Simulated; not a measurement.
# BaS (001) on Ta(100): work function and capacitance, part 2 of 5

Aim: how a film of BaS (001) changes the work function of Ta(100), and how thick it looks to a field.

Plane-wave DFT, PBE-D3(BJ), built-in PAW.

So far, work function, upper face (eV): step 2 (the bare metal) 4.02.

## 3. Film on the metal, relaxed, 12 atoms, units 1

System of this step: 1 unit of BaS (001) on Ta(100). The cell holds 12 atoms: 10 Ta, 1 Ba and 1 S. Cell: a = 4.518 Å, b = 4.518 Å, c = 27.697 Å, α = 90.0°, β = 90.0°, γ = 90.0°. Regions: metal, 10 atoms (10 Ta); film, 2 atoms (1 Ba and 1 S). Vacuum lies along c.

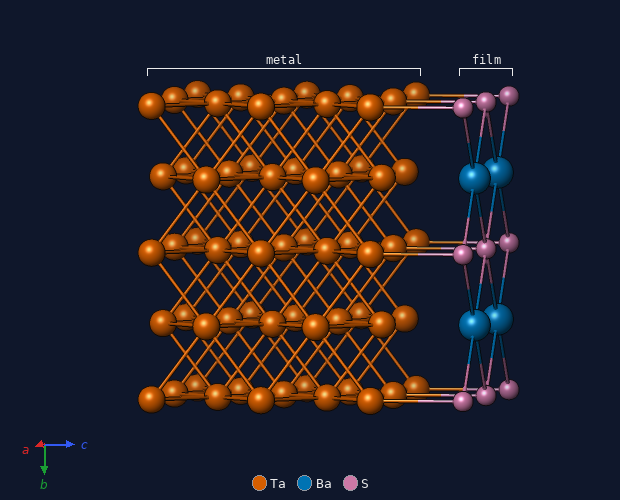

The cell of this step (tantalum orange, barium blue, sulfur pink). 2×2×1 cells are drawn. Some periodic images of atoms are drawn too.

The structure is relaxed first, because levels and dipoles at a surface follow the positions of the outer atoms.

Input file input.yaml:

```yaml
crystal:
  lattice:
    - [4.51841233, 0.0, 0.0]
    - [0.0, 4.51841233, 0.0]
    - [0.0, 0.0, 27.6974464147]
  atoms:
    - { symbol: Ta, position: [0.0, 0.0, 0.3249397026] }
    - { symbol: Ta, position: [0.5, 0.5, 0.3249397026] }
    - { symbol: Ta, position: [0.0, 0.5, 0.3864069793] }
    - { symbol: Ta, position: [0.5, 0.0, 0.3864069793] }
    - { symbol: Ta, position: [0.0, 0.0, 0.447874256] }
    - { symbol: Ta, position: [0.5, 0.5, 0.447874256] }
    - { symbol: Ta, position: [0.0, 0.5, 0.5093415328] }
    - { symbol: Ta, position: [0.5, 0.0, 0.5093415328] }
    - { symbol: Ta, position: [0.0, 0.0, 0.5708088095] }
    - { symbol: Ta, position: [0.5, 0.5, 0.5708088095] }
    - { symbol: Ba, position: [0.5, 0.5, 0.6750602974] }
    - { symbol: S, position: [0.0, 0.0, 0.6750602974] }
kpoints:
  mp_grid: { grid: [8, 8, 1] }
hamiltonian:
  xc: pbe
  dispersion: d3bj
scf:
  occupations: { method: fermi_dirac, width: 0.1 }
  convergence: { dr2_threshold: 1.0e-09 }
efield:
  axis: 3
  dipole_correction: true
  ramp_position: 0.97
  ramp_width: 0.06
relax:
  f_tol: 0.01
  max_steps: 90
  constraints: [{ sites: [0, 1, 2, 3] }]
output:
  write_potential: true
  write_density: true
  volumetric_format: npy
```

Launch:

```sh
> dft run input.yaml --threads 4 --pin off --max-ram 12288MiB --backend cpu --events-out ev --progress --plain --runs-dir out
```

Numbers of over 12 decimals in the logs are rounded to 6 here.

Log:

```text
[...]
Crystal: 12 atoms, lattice volume = 565.472 Å³
Basis set: ecut = 420 eV, 11117 PW (Γ), exchange–correlation on 64×64×384 points (8 copies of the dense FFT grid, shifted against one another)
Bands: 88, of which v1, the nominal top of the filled ones, is band 73 counted from 1 (72 counted from 0)
Symmetry: 8 space group operations
[...]
k-points: 15 of 64
[...]
SCF iter   1: F=—  HF=-106176.706718 eV  |F-HF|=—  |Δ(HF+E_count)|=         —  Δρ=8.85e-3  dr2=8.14e0  ethr=1.77e-3  p=0.123 e·Å  D=3.94e-2 V/Å  ΔV_dip=-1.09 eV  dr2_dipole=8.84e-1  V_vac-E_F(+/−)=3.06/4.15 eV  ⟨swp⟩=12.1  Hψ=7143  notcnv=0
[...]
SCF iter  11: F=-106176.433779 eV  HF=-106176.433779 eV  |F-HF|=1.46e-10  |Δ(HF+E_count)|=   3.39e-9  Δρ=1.65e-7  dr2=2.45e-10  ethr=1.00e-12  p=0.187 e·Å  D=5.97e-2 V/Å  ΔV_dip=-1.65 eV  dr2_dipole=2.64e-12  V_vac-E_F(+/−)=2.48/4.13 eV  ⟨swp⟩=10.0  Hψ=9604  notcnv=0
SCF 1 converged in 11 iterations: F = -106176.433779 eV  dr2 = 2.45e-10
[...]
relax step   1: F+E_penalty+E_count = -106176.43377854 eV  Δ(F+E_penalty+E_count) = +0.000e0 eV  max|allowed force component| = 2.930e0 eV/Å  Δτ_max = 0.0000 Å  (11 SCF iters, accepted)
[...]
iter 1 solved again at ethr=7.49e-4 eV; its pass at ethr=3.10e-3 eV (dr2=1.09e0 eV) is discarded
SCF iter   1: F=—  HF=-106177.145517 eV  |F-HF|=—  |Δ(HF+E_count)|=         —  Δρ=7.04e-3  dr2=1.27e0  ethr=7.49e-4  p=0.187 e·Å  D=5.97e-2 V/Å  ΔV_dip=-1.65 eV  dr2_dipole=2.19e-3  V_vac-E_F(+/−)=2.49/4.14 eV  ⟨swp⟩=1.5  Hψ=4808  notcnv=0
[...]
eigensolver tolerance schedule calibrated: the retry pair's looser diagonalisation under-reported the residual by θ = 0.14 (0.23/decade); ethr = c·dr2/N_el runs at the constant in force after the calibration composes with the one it found (an armed cap, an earlier calibration), c = 1.9e-2
[...]
SCF iter   2: F=—  HF=-106177.040779 eV  |F-HF|=—  |Δ(HF+E_count)|=   1.05e-1  Δρ=3.22e-3  dr2=2.28e-1  ethr=1.68e-4  p=0.232 e·Å  D=7.43e-2 V/Å  ΔV_dip=-2.06 eV  dr2_dipole=9.59e-2  V_vac-E_F(+/−)=2.09/4.15 eV  ⟨swp⟩=5.9  Hψ=3350  notcnv=0
[...]
SCF iter  10: F=-106177.022068 eV  HF=-106177.022068 eV  |F-HF|=7.28e-11  |Δ(HF+E_count)|=   4.22e-9  Δρ=2.50e-7  dr2=7.40e-10  ethr=1.00e-12  p=0.221 e·Å  D=7.06e-2 V/Å  ΔV_dip=-1.96 eV  dr2_dipole=6.49e-11  V_vac-E_F(+/−)=2.18/4.14 eV  ⟨swp⟩=10.1  Hψ=9520  notcnv=0
SCF 2 converged in 10 iterations: F = -106177.022068 eV  dr2 = 7.40e-10
[...]
relax step   2: F+E_penalty+E_count = -106177.02206806 eV  Δ(F+E_penalty+E_count) = -5.883e-1 eV  max|allowed force component| = 8.003e-1 eV/Å  Δτ_max = 0.1949 Å  (10 SCF iters, accepted)
[...]
SCF iter  11: F=-106177.110422 eV  HF=-106177.110422 eV  |F-HF|=2.33e-10  |Δ(HF+E_count)|=   1.03e-9  Δρ=1.76e-7  dr2=3.47e-10  ethr=1.00e-12  p=0.234 e·Å  D=7.47e-2 V/Å  ΔV_dip=-2.07 eV  dr2_dipole=8.23e-14  V_vac-E_F(+/−)=2.07/4.14 eV  ⟨swp⟩=8.4  Hψ=10426  notcnv=0
SCF 3 converged in 11 iterations: F = -106177.110422 eV  dr2 = 3.47e-10
relax step   3: F+E_penalty+E_count = -106177.11042222 eV  Δ(F+E_penalty+E_count) = -8.835e-2 eV  max|allowed force component| = 3.995e-1 eV/Å  Δτ_max = 0.2000 Å  (11 SCF iters, accepted)
[...]
relax step   4: F+E_penalty+E_count = -106177.12992554 eV  Δ(F+E_penalty+E_count) = -1.950e-2 eV  max|allowed force component| = 8.289e-2 eV/Å  Δτ_max = 0.0546 Å  (10 SCF iters, accepted)
[...]
relax step   5: F+E_penalty+E_count = -106177.13230823 eV  Δ(F+E_penalty+E_count) = -2.383e-3 eV  max|allowed force component| = 3.166e-2 eV/Å  Δτ_max = 0.0180 Å  (9 SCF iters, accepted)
[...]
relax step   6: F+E_penalty+E_count = -106177.13273683 eV  Δ(F+E_penalty+E_count) = -4.286e-4 eV  max|allowed force component| = 1.014e-2 eV/Å  Δτ_max = 0.0226 Å  (9 SCF iters, accepted)
SCF iter   1: F=—  HF=-106177.131895 eV  |F-HF|=—  |Δ(HF+E_count)|=         —  Δρ=7.33e-5  dr2=3.16e-4  ethr=1.58e-6  p=0.241 e·Å  D=7.71e-2 V/Å  ΔV_dip=-2.14 eV  dr2_dipole=6.96e-5  V_vac-E_F(+/−)=2.00/4.14 eV  ⟨swp⟩=2.0  Hψ=2128  notcnv=0
[...]
SCF iter   7: F=-106177.132750 eV  HF=-106177.132750 eV  |F-HF|=5.24e-10  |Δ(HF+E_count)|=  4.80e-10  Δρ=8.58e-8  dr2=3.24e-10  ethr=1.00e-12  p=0.241 e·Å  D=7.71e-2 V/Å  ΔV_dip=-2.14 eV  dr2_dipole=1.40e-10  V_vac-E_F(+/−)=2.00/4.14 eV  ⟨swp⟩=9.9  Hψ=9251  notcnv=0
SCF 7 converged in 7 iterations: F = -106177.132750 eV  dr2 = 3.24e-10
relax step   7: F+E_penalty+E_count = -106177.13274996 eV  Δ(F+E_penalty+E_count) = -1.313e-5 eV  max|allowed force component| = 9.785e-4 eV/Å  Δτ_max = 0.0025 Å  (7 SCF iters, accepted)
NSCF: frozen V_eff on 15 k-points
the band table was solved once a step of the walk had ended and its energy, with any forces and stress, was formed, with the checks that follow a solve (6267 applications of the Hamiltonian). They found nothing against the state; the energy, forces and stress were not computed again (output.eigenvalues in the input reference)
[...]
SCF converged after 7 iterations
Free energy (F): -106177.132750 eV
[...]
Internal energy: -106176.723866 eV  (E = F + TS)
E sigma→0 (E₀):  -106176.928308 eV
Entropy (-TS):   -0.408884 eV (-34.074 meV/atom)
Fermi energy:    5.320840 eV
Dipole field:    D = 0.077118 V/Å  (p = 0.240994 e·Å, saw-weighted, corrected)
Work function:   Φ+ = 2.0011 eV   Φ− = 4.1371 eV
[...]
--- Forces (eV/Å), atoms counted from 1 ---
  atom   1  Ta     0.00000000     0.00000000     0.70118604
  atom   2  Ta     0.00000000     0.00000000     0.81487569
  atom   3  Ta    -0.00000000     0.00000000    -0.75784700
  atom   4  Ta     0.00000000     0.00000000    -0.75784700
  atom   5  Ta    -0.00000000     0.00000000     0.00067855
  atom   6  Ta     0.00000000     0.00000000    -0.00002899
  atom   7  Ta    -0.00000000     0.00000000    -0.00037398
  atom   8  Ta     0.00000000     0.00000000    -0.00037398
  atom   9  Ta     0.00000000     0.00000000     0.00024377
  atom  10  Ta     0.00000000     0.00000000    -0.00097846
  atom  11  Ba     0.00000000     0.00000000     0.00020846
  atom  12  S      0.00000000     0.00000000     0.00023664
  max |Σ_I F_I| component: 2.03e-5 eV/Å
--- Band table (eV; the first three rows and the last of 15) ---
  k-point 0: bands = [... 69 lower, 5.4958, 5.4958, 5.6619, 5.6619, 5.8428, 5.9462, 5.9462, 5.9625, ... 11 higher]
  k-point 1: bands = [... 69 lower, 5.2787, 5.3632, 5.3978, 5.6920, 5.8076, 5.8390, 5.8661, 6.1772, ... 11 higher]
  k-point 2: bands = [... 69 lower, 4.8151, 5.0015, 5.1602, 5.4764, 5.4881, 5.6441, 5.7281, 5.8616, ... 11 higher]
  k-point 14: bands = [... 69 lower, 5.0844, 5.1539, 5.1539, 5.2982, 5.4282, 5.5073, 5.5073, 5.8132, ... 11 higher]
--- Relaxed structure (7 steps of the walk, 7 accepted, 0 SCFs on fresh bases) ---
  F+E_penalty+E_count = -106177.13274996 eV   max|allowed force component| = 9.785e-4 eV/Å
  atoms:
    - { symbol: Ta, position: [0.0, 0.0, 0.3249397026] }
    - { symbol: Ta, position: [0.5, 0.5, 0.3249397026] }
    - { symbol: Ta, position: [0.0, 0.5, 0.386407] }
    - { symbol: Ta, position: [0.5, 0.0, 0.386407] }
    - { symbol: Ta, position: [0, 0.0, 0.447582] }
    - { symbol: Ta, position: [0.5, 0.5, 0.449090] }
    - { symbol: Ta, position: [0, 0.5, 0.510806] }
    - { symbol: Ta, position: [0.5, 0.0, 0.510806] }
    - { symbol: Ta, position: [0, 0.0, 0.577023] }
    - { symbol: Ta, position: [0.5, 0.5, 0.562373] }
    - { symbol: Ba, position: [0.5, 0.5, 0.672331] }
    - { symbol: S, position: [0, 0.0, 0.667334] }
```

Wall time 3 min (4 threads of Arm Neoverse V1, shared host); peak memory 1.6 GiB.

Relaxation path:

| step | energy less that of the first step (eV) | largest force component (eV/Å) |
| --- | --- | --- |
| 1 | 0.0000 | 2.9300 |
| 2 | -0.5883 | 0.8003 |
| 3 | -0.6766 | 0.3995 |
| 4 | -0.6961 | 0.0829 |
| 5 | -0.6985 | 0.0317 |
| 6 | -0.6990 | 0.0101 |
| 7 | -0.6990 | 0.0010 |

The run keeps the 8 symmetry operations that it works with, so distortions that break them were not tested.

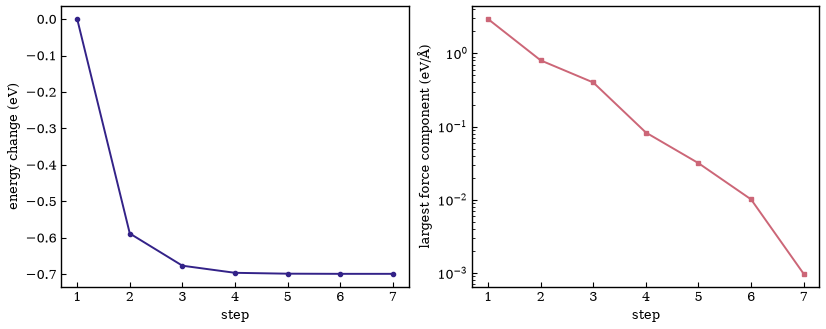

Energy and largest force along the relaxation.

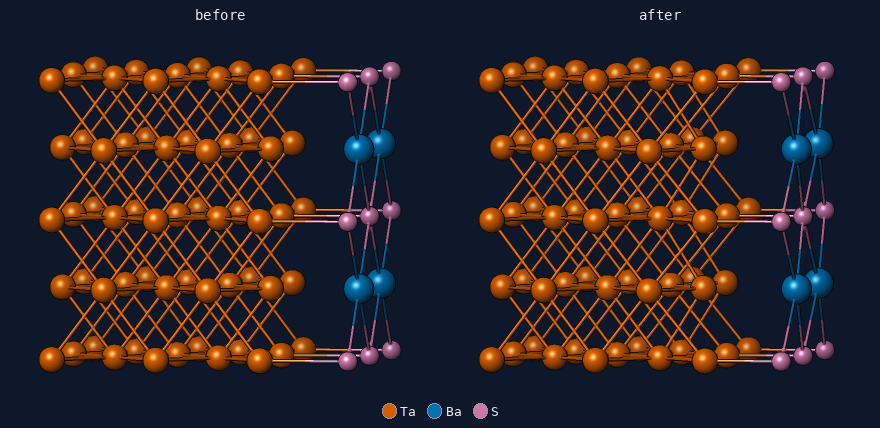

The structure before and after the relaxation, drawn at the same scale.

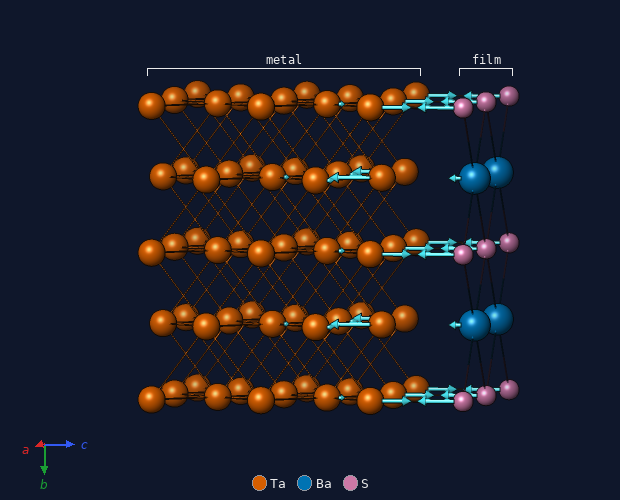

Displacements in the relaxation, exaggerated; the longest in the cell stands for 0.23 Å. 2×2×1 cells are drawn. Some periodic images of atoms are drawn too.

The atoms that moved most (Å):

| atom | dx | dy | dz | length |
| --- | --- | --- | --- | --- |
| Ta10 | 0.000 | 0.000 | -0.234 | 0.234 |
| S12 | 0.000 | 0.000 | -0.214 | 0.214 |
| Ta9 | 0.000 | 0.000 | 0.172 | 0.172 |
| Ba11 | 0.000 | 0.000 | -0.076 | 0.076 |
| Ta7 | 0.000 | 0.000 | 0.041 | 0.041 |
| Ta8 | 0.000 | 0.000 | 0.041 | 0.041 |
| Ta6 | 0.000 | 0.000 | 0.034 | 0.034 |
| Ta5 | 0.000 | 0.000 | -0.008 | 0.008 |

Numbers from this step:

- energy at zero smearing: -106176.9283 eV
- work function, upper face: 2.001 eV
- work function, lower face: 4.137 eV
- dipole along the normal: 0.2410 e·Å
- step between the vacuum levels: -2.136 eV

Running mean over 1.702 and then 3.195 Å of the planar mean; the ramp of the sawtooth is left out. The electron's electrostatic potential energy less the Fermi level by z:

| z (Å) | electron's electrostatic potential energy less the Fermi level (eV) |
| --- | --- |
| 4 | 4.13 |
| 6 | 3.57 |
| 8 | -3.49 |
| 10 | -10.4 |
| 12 | -10.5 |
| 14 | -10.8 |
| 16 | -7.76 |
| 18 | -5.14 |
| 20 | -1.91 |
| 22 | 1.83 |
| 24 | 1.99 |

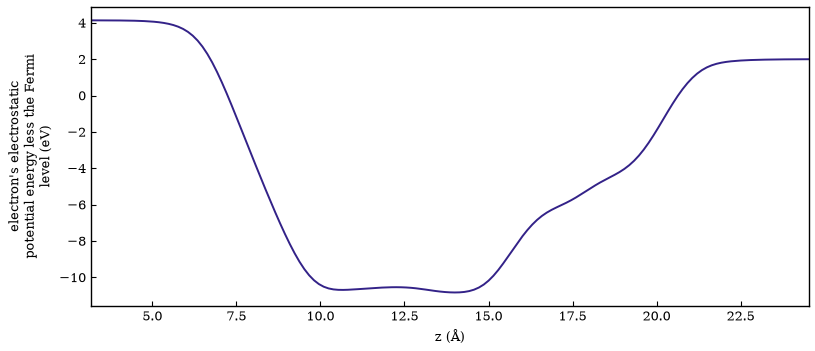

Electron's electrostatic potential energy less the Fermi level against z.

The relaxation took 7 steps and lowered the energy by 0.70 eV; the largest force on the free atoms ends at 9.8e-4 eV/Å.

The work function is now 2.00 eV, -2.02 eV from the bare metal.

## 4. Atoms held, 12 atoms, units 1, field 0.1 V/Å

A sawtooth potential applies the field, turning back in the middle of the vacuum. With the dipole correction the typed value is the field outside the slab. The induced dipole is small, so the SCF threshold is tight.

Input file input.yaml:

```yaml
crystal:
  lattice:
    - [4.51841233, 0.0, 0.0]
    - [0.0, 4.51841233, 0.0]
    - [0.0, 0.0, 27.6974464147]
  atoms:
    - { symbol: Ta, position: [0.0, 0.0, 0.3249397026] }
    - { symbol: Ta, position: [0.5, 0.5, 0.3249397026] }
    - { symbol: Ta, position: [0.0, 0.5, 0.3864069793] }
    - { symbol: Ta, position: [0.5, 0.0, 0.3864069793] }
    - { symbol: Ta, position: [0.0, 0.0, 0.4475824558] }
    - { symbol: Ta, position: [0.5, 0.5, 0.4490896289] }
    - { symbol: Ta, position: [0.0, 0.5, 0.5108059719] }
    - { symbol: Ta, position: [0.5, 0.0, 0.5108059719] }
    - { symbol: Ta, position: [0.0, 0.0, 0.5770234261] }
    - { symbol: Ta, position: [0.5, 0.5, 0.5623729508] }
    - { symbol: Ba, position: [0.5, 0.5, 0.6723308354] }
    - { symbol: S, position: [0.0, 0.0, 0.6673340085] }
kpoints:
  mp_grid: { grid: [8, 8, 1] }
hamiltonian:
  xc: pbe
  dispersion: d3bj
scf:
  occupations: { method: fermi_dirac, width: 0.1 }
  convergence: { dr2_threshold: 1.0e-10 }
efield:
  axis: 3
  dipole_correction: true
  ramp_position: 0.97
  ramp_width: 0.06
  amplitude: 0.1
output:
  write_potential: true
  write_density: true
  volumetric_format: npy
```

Log:

```text
[...]
Crystal: 12 atoms, lattice volume = 565.472 Å³
Basis set: ecut = 420 eV, 11117 PW (Γ)
Bands: 88, of which v1, the nominal top of the filled ones, is band 73 counted from 1 (72 counted from 0)
Symmetry: 8 space group operations
[...]
k-points: 15 of 64
[...]
SCF iter   1: F=—  HF=-106187.056561 eV  |F-HF|=—  |Δ(HF+E_count)|=         —  Δρ=4.33e-2  dr2=1.38e2  ethr=3.10e-3  p=0.148 e·Å  D=4.72e-2 V/Å  ΔV_dip=-1.31 eV  dr2_dipole=1.63e0  V_vac-E_F(+/−)=8.10/6.87 eV  ⟨swp⟩=12.0  Hψ=7373  notcnv=0
[...]
SCF iter  18: F=-106177.165141 eV  HF=-106177.165141 eV  |F-HF|=4.37e-11  |Δ(HF+E_count)|=  2.18e-10  Δρ=4.83e-8  dr2=3.28e-11  ethr=1.00e-12  p=0.405 e·Å  D=1.30e-1 V/Å  ΔV_dip=-3.59 eV  dr2_dipole=5.61e-14  V_vac-E_F(+/−)=2.50/3.54 eV  ⟨swp⟩=18.1  Hψ=7173  notcnv=0
SCF 1 converged in 18 iterations: F = -106177.165141 eV  dr2 = 3.28e-11
[...]
SCF converged after 18 iterations
Free energy (F): -106177.165141 eV
[...]
Internal energy: -106176.758138 eV  (E = F + TS)
E sigma→0 (E₀):  -106176.961640 eV
Entropy (-TS):   -0.407003 eV (-33.917 meV/atom)
Fermi energy:    5.328672 eV
Dipole field:    D = 0.129552 V/Å  (p = 0.404851 e·Å, saw-weighted, corrected)
Work function:   not extracted (applied field tilts the vacuum); planar V_es + V_field profile in the machine report
[...]
--- Band table (eV; the first three rows and the last of 15) ---
  k-point 0: bands = [... 69 lower, 5.5024, 5.5024, 5.6693, 5.6693, 5.8502, 5.9536, 5.9536, 5.9659, ... 11 higher]
  k-point 1: bands = [... 69 lower, 5.2858, 5.3922, 5.4047, 5.7012, 5.8156, 5.8465, 5.8732, 6.1877, ... 11 higher]
  k-point 2: bands = [... 69 lower, 4.8224, 5.0087, 5.1672, 5.4829, 5.4946, 5.6592, 5.7357, 5.8732, ... 11 higher]
  k-point 14: bands = [... 69 lower, 5.0919, 5.1613, 5.1613, 5.3052, 5.4359, 5.5131, 5.5131, 5.8208, ... 11 higher]
```

Wall time 78 s (4 threads); peak memory 1.7 GiB; 5.1 min of CPU time.

In the SCF lines HF is the Harris–Foulkes energy and dr2 the Hartree energy of the density residual, in eV; the loop may stop once dr2 is under the threshold and the program's other checks hold. Hψ counts applications of the Hamiltonian.

This step gave:

| Property | Result |
| --- | --- |
| energy at zero smearing | -106176.9616 eV |
| dipole along the normal | 0.4049 e·Å |

The dipole is 0.405 e·Å.

## 5. Atoms held, 12 atoms, units 1, field -0.1 V/Å

input.yaml, as its differences from that of step 4:

```diff
@@ -31,3 +31,3 @@
   ramp_width: 0.06
-  amplitude: 0.1
+  amplitude: -0.1
 output:
```

Log:

```text
[...]
Crystal: 12 atoms, lattice volume = 565.472 Å³
Basis set: ecut = 420 eV, 11117 PW (Γ)
Bands: 88, of which v1, the nominal top of the filled ones, is band 73 counted from 1 (72 counted from 0)
Symmetry: 8 space group operations
[...]
k-points: 15 of 64
[...]
SCF iter   1: F=—  HF=-106187.103513 eV  |F-HF|=—  |Δ(HF+E_count)|=         —  Δρ=4.33e-2  dr2=1.38e2  ethr=3.10e-3  p=-0.147 e·Å  D=-4.72e-2 V/Å  ΔV_dip=1.31 eV  dr2_dipole=1.43e0  V_vac-E_F(+/−)=6.88/8.13 eV  ⟨swp⟩=12.3  Hψ=7362  notcnv=0
[...]
SCF iter  20: F=-106177.117149 eV  HF=-106177.117149 eV  |F-HF|=5.82e-11  |Δ(HF+E_count)|=  7.28e-11  Δρ=3.34e-8  dr2=2.10e-11  ethr=1.00e-12  p=0.072 e·Å  D=2.32e-2 V/Å  ΔV_dip=-0.64 eV  dr2_dipole=8.92e-13  V_vac-E_F(+/−)=1.49/4.69 eV  ⟨swp⟩=17.2  Hψ=6648  notcnv=0
SCF 1 converged in 20 iterations: F = -106177.117149 eV  dr2 = 2.10e-11
[...]
SCF converged after 20 iterations
Free energy (F): -106177.117149 eV
[...]
Internal energy: -106176.706547 eV  (E = F + TS)
E sigma→0 (E₀):  -106176.911848 eV
Entropy (-TS):   -0.410602 eV (-34.217 meV/atom)
Fermi energy:    5.301914 eV
Dipole field:    D = 0.023172 V/Å  (p = 0.072411 e·Å, saw-weighted, corrected)
Work function:   not extracted (applied field tilts the vacuum); planar V_es + V_field profile in the machine report
[...]
--- Band table (eV; the first three rows and the last of 15) ---
  k-point 0: bands = [... 69 lower, 5.4782, 5.4782, 5.6434, 5.6434, 5.8243, 5.9277, 5.9277, 5.9503, ... 11 higher]
  k-point 1: bands = [... 69 lower, 5.2605, 5.3230, 5.3797, 5.6716, 5.7883, 5.8204, 5.8478, 6.1524, ... 11 higher]
  k-point 2: bands = [... 69 lower, 4.7967, 4.9833, 5.1422, 5.4588, 5.4704, 5.6173, 5.7092, 5.8382, ... 11 higher]
  k-point 14: bands = [... 69 lower, 5.0658, 5.1359, 5.1359, 5.2804, 5.4095, 5.4909, 5.4909, 5.7946, ... 11 higher]
```

It took 83 s on 4 threads; peak memory 1.7 GiB.

Numbers from this step:

```yaml
energy_at_zero_smearing: -106176.9118 eV
dipole_along_the_normal: 0.07241 e·Å
```

The dipole is 0.0724 e·Å.

(Continued in part 3 of 5.)

[Logs are printed without paths, hosts, clocks, repeated set-up lines and the standing remarks that a program may print on its own settings, such as how far it seeks lower states.]

[Hosts, paths, dates, database ids (printed as entryN), source tags and the programs' standing remarks are cut or masked in the printed files.]

[Maps of the electrostatic potential energy from the program leave out the sawtooth potential of an applied field or a dipole correction, so their vacuum need not be flat; planar profiles and work functions include it.]
